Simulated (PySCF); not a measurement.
# H4N2Tb (Tb(NH2)2+): the cost of one run

Program: PySCF 2.14.0. Level of theory: PBE0, Tb lcecp-1-SVP with ECP54, N def2-SVP, H def2-SVP; scalar-relativistic core potentials, no spin–orbit coupling. These are calculated values, not measurements.

1 further run of the same task is left out (for a known fault of the program).

## Step 1: The starting structure

7 atoms, charge 1, spin multiplicity 1.

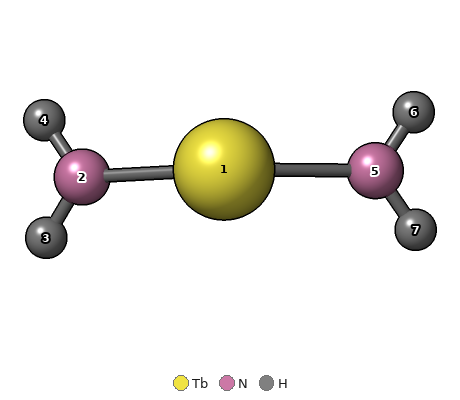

Start geometry, drawn with terbium yellow, nitrogen pink, hydrogen grey; atoms are numbered from 1 in the order of the file.

Coordinates:

```xyz
7
charge 1, multiplicity 1
Tb    0.00000    0.00000    0.00000
N     2.07010    0.00000    0.92640
H     2.60870   -0.83000    1.16750
H     2.60870    0.83000    1.16750
N    -2.07010    0.00000    0.92640
H    -2.60870    0.83000    1.16750
H    -2.60870   -0.83000    1.16750
```

Formal oxidation states: Tb +3. Each metal's 8 4f electrons lie in its core potential, so multiplicities, spins and levels count the valence alone.

## Step 2: SCF at the start, singlet

File run.py (the lines that set the calculation):

```python
mol = gto.M(atom='''
Tb     0.00000     0.00000     0.00000
N      2.07010     0.00000     0.92640
H      2.60870    -0.83000     1.16750
H      2.60870     0.83000     1.16750
N     -2.07010     0.00000     0.92640
H     -2.60870     0.83000     1.16750
H     -2.60870    -0.83000     1.16750''',
    basis={'Tb': 'lcecp-1-SVP', 'N': 'def2-SVP', 'H': 'def2-SVP'},
    ecp={'Tb': 'lcecp-1-SVP'},
    charge=1, spin=0)
mf = dft.RKS(mol, xc='PBE0')
mf.grids.atom_grid = (50, 194)  # f atoms: unpruned, at least (60, 302)
mf = mf.density_fit()  # fitting sets: Tb AutoAux, N def2-universal-JKFIT, H def2-universal-JKFIT
mf.conv_tol = 1e-08; mf.max_cycle = 55
mf.kernel(dm0)  # dm0: free metal ions and neutral atoms
```

Command:

```bash
$ OMP_NUM_THREADS=2 python run.py
```

**Question.** How long does this run take on 2 threads of Intel Xeon Platinum 8259CL at 2.50GHz (Skylake/Cascade Lake), shared host, and how much memory does it need?

About 6.2 s, with a peak of 0.48 GiB.
